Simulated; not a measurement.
## H-terminated Si(111) with 3 oxygen atoms in back bonds of a 2×2 cell: bands and core levels

Wanted: the XPS lines and the band structure of H-terminated Si(111) with 3 oxygen atoms in back bonds of a 2×2 cell.

Method: DFT, PBE, plane-wave PAW, scalar-relativistic; PAW set soft_1.

## 1. The structure

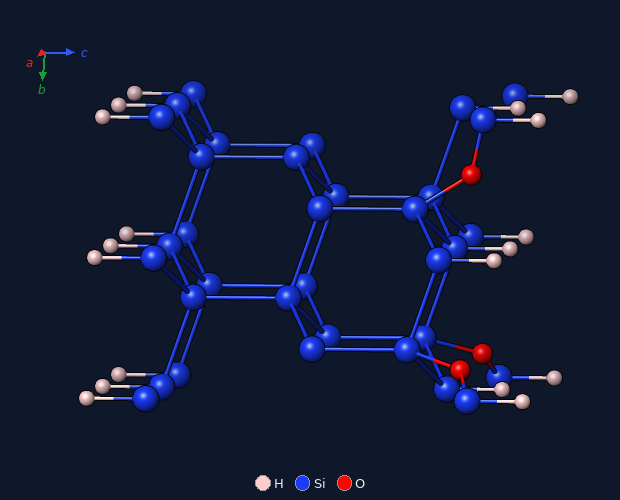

The cell as given, from the side, with the c axis across the page (hydrogen pink, silicon blue, oxygen red). Some periodic images of atoms are drawn too.

The cell holds 35 atoms: 8 H, 24 Si and 3 O. Its edges and angles: a = 7.679 Å, b = 7.679 Å, c = 24.784 Å, α = 90.0°, β = 90.0°, γ = 60.0°. It derives from Si. How the cell was made: terminated face; group: H; share of top atoms: 0.25; rest: H; oxygen in back bonds: 3; lower face: H. Regions: ad, 7 atoms (4 H and 3 O); L1, 4 atoms (4 Si); L2, 4 atoms (4 Si); L3, 4 atoms (4 Si); mid, 4 atoms (4 Si); rest, 12 atoms (8 Si and 4 H). Vacuum lies along c.

## 2. Relaxing the atoms

The cut or typed positions aren't at rest, and spectra shift with geometry, so the relaxation comes first. 12 atoms are held to stand for the bulk. A dipole correction cancels the field between unlike faces.

Input file input.yaml:

```yaml
crystal:
  lattice:
    - [7.6791796437, 0.0, 0.0]
    - [3.8395898218, 6.6503646517, 0.0]
    - [0.0, 0.0, 24.7837769138]
  atoms:
    - { symbol: H, position: [0.0, 0.0, 0.717557174] }
    - { symbol: H, position: [0.5, 0.0, 0.681243096] }
    - { symbol: H, position: [0.0, 0.5, 0.681243096] }
    - { symbol: H, position: [0.5, 0.5, 0.681243096] }
    - { symbol: Si, position: [0.0, 0.0, 0.662279078] }
    - { symbol: O, position: [0.897870705, 0.20425859, 0.65050216] }
    - { symbol: O, position: [0.897870705, 0.897870705, 0.65050216] }
    - { symbol: O, position: [0.20425859, 0.897870705, 0.65050216] }
    - { symbol: Si, position: [0.5, 0.0, 0.625965] }
    - { symbol: Si, position: [0.0, 0.5, 0.625965] }
    - { symbol: Si, position: [0.5, 0.5, 0.625965] }
    - { symbol: Si, position: [0.833333333, 0.333333333, 0.59434137] }
    - { symbol: Si, position: [0.333333333, 0.333333333, 0.59434137] }
    - { symbol: Si, position: [0.833333333, 0.833333333, 0.59434137] }
    - { symbol: Si, position: [0.333333333, 0.833333333, 0.59434137] }
    - { symbol: Si, position: [0.833333333, 0.333333333, 0.49947048] }
    - { symbol: Si, position: [0.333333333, 0.333333333, 0.49947048] }
    - { symbol: Si, position: [0.833333333, 0.833333333, 0.49947048] }
    - { symbol: Si, position: [0.333333333, 0.833333333, 0.49947048] }
    - { symbol: Si, position: [0.166666667, 0.166666667, 0.46784685] }
    - { symbol: Si, position: [0.666666667, 0.166666667, 0.46784685] }
    - { symbol: Si, position: [0.166666667, 0.666666667, 0.46784685] }
    - { symbol: Si, position: [0.666666667, 0.666666667, 0.46784685] }
    - { symbol: Si, position: [0.166666667, 0.166666667, 0.37297596] }
    - { symbol: Si, position: [0.666666667, 0.166666667, 0.37297596] }
    - { symbol: Si, position: [0.166666667, 0.666666667, 0.37297596] }
    - { symbol: Si, position: [0.666666667, 0.666666667, 0.37297596] }
    - { symbol: Si, position: [0.0, 0.0, 0.34135233] }
    - { symbol: Si, position: [0.5, 0.0, 0.34135233] }
    - { symbol: Si, position: [0.0, 0.5, 0.34135233] }
    - { symbol: Si, position: [0.5, 0.5, 0.34135233] }
    - { symbol: H, position: [0.0, 0.0, 0.282442826] }
    - { symbol: H, position: [0.5, 0.0, 0.282442826] }
    - { symbol: H, position: [0.0, 0.5, 0.282442826] }
    - { symbol: H, position: [0.5, 0.5, 0.282442826] }
kpoints:
  mp_grid: { grid: [3, 3, 1] }
scf:
  occupations: { method: fermi_dirac, width: 0.02 }
  n_extra_bands: 25
hamiltonian:
  xc: pbe
  pseudopotentials: { kind: paw, paw: { folder: soft_1 } }
output:
  forces: true
  write_potential: true
  volumetric_format: []
efield:
  axis: 3
  dipole_correction: true
relax:
  f_tol: 0.03
  max_steps: 70
  constraints: [{ sites: [23, 24, 25, 26, 27, 28, 29, 30, 31, 32, 33, 34] }]
```

Run with:

```console
> dft run input.yaml --threads 4 --pin off --max-ram 11264MiB --backend cpu --events-out ev --progress --plain --runs-dir out
```

Numbers of over 12 decimals in the logs are rounded to 6 here.

The log of the run:

```text
scf.n_extra_bands = 25 over 61 filled bands (N_el = 122.0): the run solves 86 bands
Engine: dft, x86_64-unknown-linux-gnu
Pseudopotentials: kind: paw
Pseudopotential: H, paw, valence charge 1, recommended cutoff 420 eV (normal), soft_1/H.paw
Pseudopotential: Si, paw, valence charge 4, recommended cutoff 420 eV (normal), soft_1/Si.paw
Pseudopotential: O, paw, valence charge 6, recommended cutoff 420 eV (normal), soft_1/O.paw
Functional definition: PBE
  parameter kappa = 0.804
  parameter beta = 0.066725
  exchange = pbe_x(kappa = kappa, mu = beta*pi^2/3)
  correlation = pbe_c(beta = beta)
Crystal: 35 atoms, lattice volume = 1265.691 Å³
Basis set: ecut = 420 eV, 24701 PW (Γ), exchange–correlation on 108×108×360 points (8 copies of the dense FFT grid, shifted against one another)
Bands: 86, of which v1, the nominal top of the filled ones, is band 61 counted from 1 (60 counted from 0)
Symmetry: 6 space group operations
Space group: P3m1 (ITA 156), of the structure as read, at distance tolerance 1.1e-4 Å
k-points: 3 of 9 (time reversal used)
Non-local potential: H, projectors of the file, l = 0: 2, l = 1: 1
Non-local potential: Si, projectors of the file, l = 0: 2, l = 1: 2, l = 2: 1
Non-local potential: O, projectors of the file, l = 0: 2, l = 1: 2, l = 2: 1
PAW form: soft (Blöchl's): semilocal exchange-correlation on the pseudo side does not see the compensation charge
PAW one-centre angular grid: H, 110 points (default); XC on 64 Gauss nodes
PAW one-centre angular grid: Si, 110 points (default); XC on 64 Gauss nodes
PAW one-centre angular grid: O, 110 points (default); XC on 64 Gauss nodes
Initial density: superposition of atomic densities (neutral atoms: chi_scale 0, normalization atom)
Initial wavefunctions: pseudopotential atomic-orbital guess
Functional: x = pbe(κ = 0.804, μ = 0.219515), c = pbe(β = 0.066725)
SCF iter   1: F=—  HF=-17095.607102 eV  |F-HF|=—  |Δ(HF+E_count)|=         —  Δρ=6.09e-2  dr2=4.40e1  ethr=3.10e-3  p=-0.000 e·Å  D=-5.29e-8 V/Å  ΔV_dip=0.00 eV  dr2_dipole=6.02e-1  V_vac-E_F(+/−)=6.58/6.58 eV  ⟨swp⟩=7.0  Hψ=1461  notcnv=0  defer=16
efield: sawtooth ramp at fractional position 0.9500 (placed from the atoms, in the widest stretch of the axis that holds none; the zero of the levels goes with the place), width 0.1000; the density the first Hamiltonian is built on has a dipole p = -0.000 e·Å; the dipole correction subtracts the counter field D = -5.29e-8 V/Å, which shifts the + side's vacuum level by +0.00 eV against the − side's; the planar-averaged density in the ramp window peaks in size at 2.9e-6 e/Å³
preconditioner: auto → Resta (q_TF=auto, 1.847 Å⁻¹)  ε∞=2.5  [insulator: Δε(μ)=1.093 eV  Ē_g=9.056 eV  σ=0.020 eV  W_gap=1.00  n_scr=134 (ndim 8)  ℏωp=11.2 eV  f_vac=0.491  D(μ)=0.00/eV (n_scr^D=0)  ε∞_Penn≈2.5  vacuum switching on, ρ_ref=5.9e-3 e/Å³]
SCF iter   2: F=—  HF=-17084.225138 eV  |F-HF|=—  |Δ(HF+E_count)|=    1.14e1  Δρ=2.52e-2  dr2=8.38e0  ethr=3.10e-3  p=-0.592 e·Å  D=-8.46e-2 V/Å  ΔV_dip=2.10 eV  dr2_dipole=7.76e-1  V_vac-E_F(+/−)=7.13/5.04 eV  ⟨swp⟩=4.0  Hψ=735  notcnv=0  defer=50
SCF iter   3: F=—  HF=-17082.881413 eV  |F-HF|=—  |Δ(HF+E_count)|=    1.34e0  Δρ=1.14e-2  dr2=3.98e0  ethr=3.10e-3  p=0.102 e·Å  D=1.45e-2 V/Å  ΔV_dip=-0.36 eV  dr2_dipole=1.13e0  V_vac-E_F(+/−)=5.13/5.49 eV  ⟨swp⟩=3.7  Hψ=544  notcnv=0  defer=47
SCF iter   4: F=—  HF=-17082.399217 eV  |F-HF|=—  |Δ(HF+E_count)|=   4.82e-1  Δρ=3.92e-3  dr2=1.68e0  ethr=3.10e-3  p=-0.573 e·Å  D=-8.20e-2 V/Å  ΔV_dip=2.03 eV  dr2_dipole=7.26e-1  V_vac-E_F(+/−)=5.82/3.79 eV  ⟨swp⟩=3.3  Hψ=348  notcnv=0  defer=50
SCF iter   5: F=—  HF=-17082.183147 eV  |F-HF|=—  |Δ(HF+E_count)|=   2.16e-1  Δρ=1.53e-3  dr2=5.76e-2  ethr=1.37e-3  p=-0.301 e·Å  D=-4.30e-2 V/Å  ΔV_dip=1.07 eV  dr2_dipole=1.03e-2  V_vac-E_F(+/−)=5.33/4.27 eV  ⟨swp⟩=3.7  Hψ=356  notcnv=0  defer=46
SCF iter   6: F=—  HF=-17082.191026 eV  |F-HF|=—  |Δ(HF+E_count)|=   7.88e-3  Δρ=6.26e-4  dr2=7.13e-3  ethr=4.72e-5  p=-0.265 e·Å  D=-3.80e-2 V/Å  ΔV_dip=0.94 eV  dr2_dipole=6.69e-5  V_vac-E_F(+/−)=5.13/4.19 eV  ⟨swp⟩=4.0  Hψ=429  notcnv=0  defer=46
SCF iter   7: F=—  HF=-17082.193434 eV  |F-HF|=—  |Δ(HF+E_count)|=   2.41e-3  Δρ=1.86e-4  dr2=5.15e-4  ethr=5.84e-6  p=-0.259 e·Å  D=-3.70e-2 V/Å  ΔV_dip=0.92 eV  dr2_dipole=2.29e-5  V_vac-E_F(+/−)=5.11/4.19 eV  ⟨swp⟩=2.3  Hψ=408  notcnv=0  defer=46
SCF iter   8: F=—  HF=-17082.193671 eV  |F-HF|=—  |Δ(HF+E_count)|=   2.37e-4  Δρ=5.52e-5  dr2=8.04e-5  ethr=4.22e-7  p=-0.263 e·Å  D=-3.76e-2 V/Å  ΔV_dip=0.93 eV  dr2_dipole=7.66e-6  V_vac-E_F(+/−)=5.11/4.18 eV  ⟨swp⟩=2.0  Hψ=385  notcnv=0  defer=46
SCF iter   9: F=-17082.193689 eV  HF=-17082.193688 eV  |F-HF|=6.76e-7  |Δ(HF+E_count)|=   1.69e-5  Δρ=1.41e-5  dr2=3.57e-6  ethr=1.84e-8  p=-0.261 e·Å  D=-3.74e-2 V/Å  ΔV_dip=0.93 eV  dr2_dipole=2.42e-8  V_vac-E_F(+/−)=5.11/4.18 eV  ⟨swp⟩=13.3  Hψ=2560  notcnv=0
SCF 1 converged in 9 iterations: F = -17082.193689 eV  dr2 = 3.57e-6
  greatest PAW one-centre occupation: 0.889 electrons in one spin orbital (limit 2), on the O atom at site 7 (counted from 0), in its partial waves of l = 0
relax step   1: F+E_penalty+E_count = -17082.19368862 eV  Δ(F+E_penalty+E_count) = +0.000e0 eV  max|allowed force component| = 1.309e1 eV/Å  Δτ_max = 0.0000 Å  (9 SCF iters, dr2 threshold 2.25e-5 eV, accepted)
Initial density: handed on by an earlier stage of this run
Initial wavefunctions: those handed on with the density
iter 1 solved again at ethr=9.12e-4 eV; its pass at ethr=3.10e-3 eV (dr2=1.11e0 eV) is discarded
SCF iter   1: F=—  HF=-17087.001489 eV  |F-HF|=—  |Δ(HF+E_count)|=         —  Δρ=1.02e-2  dr2=1.16e0  ethr=9.12e-4  p=-0.261 e·Å  D=-3.74e-2 V/Å  ΔV_dip=0.93 eV  dr2_dipole=4.85e-3  V_vac-E_F(+/−)=5.11/4.19 eV  ⟨swp⟩=1.0  Hψ=1171  notcnv=0  defer=41
efield: sawtooth ramp at fractional position 0.9500 (handed on by an earlier solve), width 0.1000; the density the first Hamiltonian is built on has a dipole p = -0.261 e·Å; the dipole correction subtracts the counter field D = -3.74e-2 V/Å, which shifts the + side's vacuum level by +0.93 eV against the − side's; the planar-averaged density in the ramp window peaks in size at 3.9e-6 e/Å³
preconditioner: auto → Resta (q_TF=auto, 1.847 Å⁻¹)  ε∞=2.9  [insulator: Δε(μ)=1.162 eV  Ē_g=8.090 eV  σ=0.020 eV  W_gap=1.00  n_scr=134 (ndim 8)  ℏωp=11.2 eV  f_vac=0.521  D(μ)=0.00/eV (n_scr^D=0)  ε∞_Penn≈2.9  vacuum switching on, ρ_ref=4.7e-3 e/Å³]
[...]
SCF iter   5: F=—  HF=-17088.407628 eV  |F-HF|=—  |Δ(HF+E_count)|=   3.04e-7  Δρ=3.31e-6  dr2=2.88e-7  ethr=2.25e-9  p=-0.071 e·Å  D=-1.02e-2 V/Å  ΔV_dip=0.25 eV  dr2_dipole=4.12e-8  V_vac-E_F(+/−)=4.47/4.22 eV  ⟨swp⟩=2.0  Hψ=387  notcnv=0  defer=54
SCF iter   6: F=—  HF=-17088.407628 eV  |F-HF|=—  |Δ(HF+E_count)|=   2.67e-8  Δρ=1.64e-6  dr2=1.29e-7  ethr=8.20e-11  p=-0.071 e·Å  D=-1.02e-2 V/Å  ΔV_dip=0.25 eV  dr2_dipole=5.36e-8  V_vac-E_F(+/−)=4.47/4.22 eV  ⟨swp⟩=10.3  Hψ=1746  notcnv=0
SCF iter   7: F=-17088.407628 eV  HF=-17088.407628 eV  |F-HF|=4.35e-9  |Δ(HF+E_count)|=   9.44e-9  Δρ=6.28e-7  dr2=7.54e-9  ethr=8.20e-11  p=-0.071 e·Å  D=-1.02e-2 V/Å  ΔV_dip=0.25 eV  dr2_dipole=3.14e-10  V_vac-E_F(+/−)=4.47/4.22 eV  ⟨swp⟩=10.0  Hψ=1682  notcnv=0
SCF 8 converged in 7 iterations: F = -17088.407628 eV  dr2 = 7.54e-9
relax step   8: F+E_penalty+E_count = -17088.40762780 eV  Δ(F+E_penalty+E_count) = -1.335e-4 eV  max|allowed force component| = 8.614e-3 eV/Å  Δτ_max = 0.0082 Å  (7 SCF iters, accepted)
NSCF: frozen V_eff on 3 k-points
the band table was solved once a step of the walk had ended and its energy, with any forces and stress, was formed, with the checks that follow a solve (1830 applications of the Hamiltonian). They found nothing against the state; the energy, forces and stress were not computed again (output.eigenvalues in the input reference)
WARN: The output density's exchange-correlation potential varies sharply where the density is thin. Do not read a vacuum level from v_tot or v_xc, or from such a field of the output density. On a cell that repeats whose density bears no net charge and no dipole along the vacuum's axis use v_es (v_loc + v_h of the components); under efield.dipole_correction with no amplitude use v_es + v_field, which holds any externa [...]
SCF converged after 7 iterations
Free energy (F): -17088.407628 eV
Harris-Foulkes:  -17088.407628 eV  (|F-HF|=4.35e-9)
Internal energy: -17088.407628 eV  (E = F + TS)
E sigma→0 (E₀):  -17088.407628 eV
Fermi energy:    0.065603 eV
Dipole field:    D = -0.010175 V/Å  (p = -0.071174 e·Å, saw-weighted, corrected)
Work function:   Φ+ = 4.4738 eV   Φ− = 4.2217 eV
Levels:          The Fermi level and band energies are counted from a zero that moves with the ramp; work functions are not
--- Per-component energies (eV) ---
  E_band       = -744.128204
  E_kinetic    = 1610.898766
  E_local      = -37208.449765  (includes V_loc(G=0)·N_el)
  E_nonlocal   = 712.215114
  E_hartree    = 17916.874372
  E_xc         = -1642.946977
  E_vxc        = -1513.892201  (∫ρ·V_xc dr)
  E_paw        = -12774.841320  (= ΣΔE_a)
  E_vpaw       = -179.012082  (= ΣTr[D̂ρ^β])
  E_aug_tail   = -0.004653  (compensation charges beyond the density's cutoff)
  E_efield     = 0.000362  (sawtooth field / dipole correction)
  E_vefield    = 0.363418  (∫n·V_field dr)
  E_ewald      = 14297.846474
  E_smearing   = -0.000000  (= −TS)
  E_closure    = -0.000000  (closes the sum)
  Σ components = -17088.407628   (vs F -17088.407628, Δ=0.00e0)
--- Forces (eV/Å), atoms counted from 1 ---
  atom   1  H      0.00000000    -0.00000000     0.00609758
  atom   2  H     -0.00000000     0.00283857    -0.00123404
  atom   3  H      0.00245827    -0.00141928    -0.00123404
  atom   4  H     -0.00245827    -0.00141928    -0.00123404
  atom   5  Si    -0.00000000    -0.00000000    -0.00089986
  atom   6  O      0.00000000    -0.00430386    -0.00861377
  atom   7  O      0.00372726     0.00215193    -0.00861377
  atom   8  O     -0.00372726     0.00215193    -0.00861377
  atom   9  Si    -0.00000000     0.00293416     0.00763116
  atom  10  Si     0.00254106    -0.00146708     0.00763116
  atom  11  Si    -0.00254106    -0.00146708     0.00763116
  atom  12  Si    -0.00000000     0.00591328     0.00226236
  atom  13  Si     0.00000000     0.00000000     0.00256585
  atom  14  Si    -0.00512105    -0.00295664     0.00226236
  atom  15  Si     0.00512105    -0.00295664     0.00226236
  atom  16  Si    -0.00000000     0.00064659     0.00146643
  atom  17  Si    -0.00000000    -0.00000000     0.00369632
  atom  18  Si    -0.00055997    -0.00032330     0.00146643
  atom  19  Si     0.00055997    -0.00032330     0.00146643
  atom  20  Si     0.00340056     0.00196331    -0.00265893
  atom  21  Si    -0.00340056     0.00196331    -0.00265893
  atom  22  Si     0.00000000    -0.00392662    -0.00265893
  atom  23  Si     0.00000000     0.00000000     0.00020714
  atom  24  Si    -0.10904881    -0.06295936    -0.29777747
  atom  25  Si     0.10904881    -0.06295936    -0.29777747
  atom  26  Si    -0.00000000     0.12591872    -0.29777747
  atom  27  Si     0.00000000    -0.00000000     0.53538460
  atom  28  Si     0.00000000     0.00000000     0.72588883
  atom  29  Si    -0.00000000     0.08852440     0.90640008
  atom  30  Si     0.07666438    -0.04426220     0.90640008
  atom  31  Si    -0.07666438    -0.04426220     0.90640008
  atom  32  H     -0.00000000     0.00000000    -0.78467506
  atom  33  H      0.00000000    -0.04390136    -0.77022147
  atom  34  H     -0.03801969     0.02195068    -0.77022147
  atom  35  H      0.03801969     0.02195068    -0.77022147
  max |Σ_I F_I| component: 2.84e-5 eV/Å
--- Band table (eV) ---
  k-point 0: bands = [... 57 lower, -0.8447, -0.7839, -0.4844, -0.4844, 0.6020, 0.6854, 0.9153, 0.9153, ... 21 higher]
  k-point 1: bands = [... 57 lower, -1.2593, -1.1822, -1.0789, -0.7924, 0.8239, 1.0679, 1.3553, 1.7738, ... 21 higher]
  k-point 2: bands = [... 57 lower, -1.7453, -1.4786, -1.2984, -1.1462, 1.3456, 1.3996, 1.6954, 2.3162, ... 21 higher]
--- Relaxed structure (8 steps of the walk, 8 accepted, 0 SCFs on fresh bases) ---
  F+E_penalty+E_count = -17088.40762780 eV   max|allowed force component| = 8.614e-3 eV/Å
  atoms:
    - { symbol: H, position: [5.9861601218321104e-18, 0, 0.742617] }
    - { symbol: H, position: [0.488900, 0.022201, 0.682460] }
    - { symbol: H, position: [0.022201, 0.488900, 0.682460] }
    - { symbol: H, position: [0.488900, 0.488900, 0.682460] }
    - { symbol: Si, position: [4.9863513788533455e-18, 0, 0.683153] }
    - { symbol: O, position: [0.888455, 0.223091, 0.658014] }
    - { symbol: O, position: [0.888455, 0.888455, 0.658014] }
    - { symbol: O, position: [0.223091, 0.888455, 0.658014] }
    - { symbol: Si, position: [0.494384, 0.011233, 0.622064] }
    - { symbol: Si, position: [0.011233, 0.494384, 0.622064] }
    - { symbol: Si, position: [0.494384, 0.494384, 0.622064] }
    - { symbol: Si, position: [0.825102, 0.349796, 0.599412] }
    - { symbol: Si, position: [0.333333, 0.333333, 0.587614] }
    - { symbol: Si, position: [0.825102, 0.825102, 0.599412] }
    - { symbol: Si, position: [0.349796, 0.825102, 0.599412] }
    - { symbol: Si, position: [0.838482, 0.323036, 0.502463] }
    - { symbol: Si, position: [0.333333, 0.333333, 0.494833] }
    - { symbol: Si, position: [0.838482, 0.838482, 0.502463] }
    - { symbol: Si, position: [0.323036, 0.838482, 0.502463] }
    - { symbol: Si, position: [0.165388, 0.165388, 0.467061] }
    - { symbol: Si, position: [0.669224, 0.165388, 0.467061] }
    - { symbol: Si, position: [0.165388, 0.669224, 0.467061] }
    - { symbol: Si, position: [0.666667, 0.666667, 0.472634] }
    - { symbol: Si, position: [0.166667, 0.166667, 0.372976] }
    - { symbol: Si, position: [0.666667, 0.166667, 0.372976] }
    - { symbol: Si, position: [0.166667, 0.666667, 0.372976] }
    - { symbol: Si, position: [0.666667, 0.666667, 0.372976] }
    - { symbol: Si, position: [0.0, 0.0, 0.341352] }
    - { symbol: Si, position: [0.500000, 0.0, 0.341352] }
    - { symbol: Si, position: [-2.7755575615628914e-17, 0.500000, 0.341352] }
    - { symbol: Si, position: [0.500000, 0.500000, 0.341352] }
    - { symbol: H, position: [0.0, 0.0, 0.282442826] }
    - { symbol: H, position: [0.500000, 0.0, 0.282442826] }
    - { symbol: H, position: [-2.7755575615628914e-17, 0.500000, 0.282442826] }
    - { symbol: H, position: [0.500000, 0.500000, 0.282442826] }
```

The job ended after 3 min (4 threads of Intel Xeon at 2.50GHz (Skylake/Cascade Lake), shared host; peak memory 1.9 GiB).

(Part 1 of 4 ends here.)

[Logs are printed without paths, hosts, clocks, repeated set-up lines and the standing remarks that a program may print on its own settings, such as how far it seeks lower states.]

[Hosts, paths, dates, database ids (printed as entryN), source tags and the programs' standing remarks are cut or masked in the printed files.]

[Maps of the electrostatic potential energy from the program leave out the sawtooth potential of an applied field or a dipole correction, so their vacuum need not be flat; work functions include it.]
